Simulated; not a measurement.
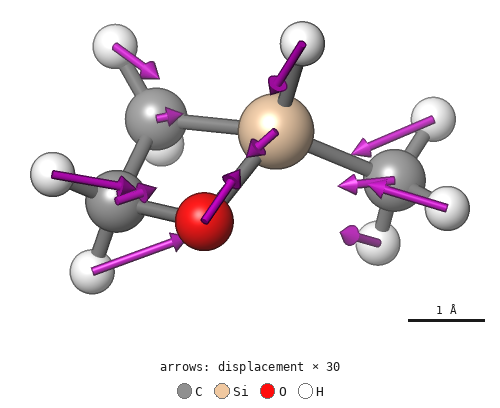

A relaxation of C₃H₈OSi. The starting structure is drawn; purple arrows show the displacements, 30 times their true length. The two geometries are superimposed by the best rigid fit.

The picture is a ball-and-stick view, seen face on.

The start comes from PBE-D4/def2-SVP.

Method: RKS PBE0-D4/def2-TZVP. Set-up: force threshold 0.005 eV/Å; at most 150 steps.

**Atoms of which element are displaced furthest, and by how much?**

Hydrogen: up to 0.046 Å, against 0.032 Å for oxygen.

**Describe the change and its energy.**

The largest move after the best rigid fit is that of an H atom, 0.046 Å. By element the largest moves are H 0.046 Å, O 0.032 Å, C 0.026 Å, Si 0.019 Å. Among the contacts that change: O–Si 1.715 → 1.671 Å, C–Si 1.899 → 1.876 Å, C–Si 1.876 → 1.857 Å, H–Si 1.509 → 1.492 Å. After 5 accepted moves (6 points after the start) the energy has fallen by 1.80 kcal/mol. Largest force component: 1 eV/Å at the start, 0.0029 eV/Å at the end. The line search rejected the trial step at point 5 of the run, counted from 0.

Time and hardware: the PBE0-D4/def2-TZVP relaxation behind this (13 atoms in its input) took 26 s on 4 threads of Arm Neoverse V1. The command was `dft run in.yaml --threads 4 --pin off --events-out ev --progress --plain --max-ram 10444MiB`. The host was shared with other jobs. The program was a development build.
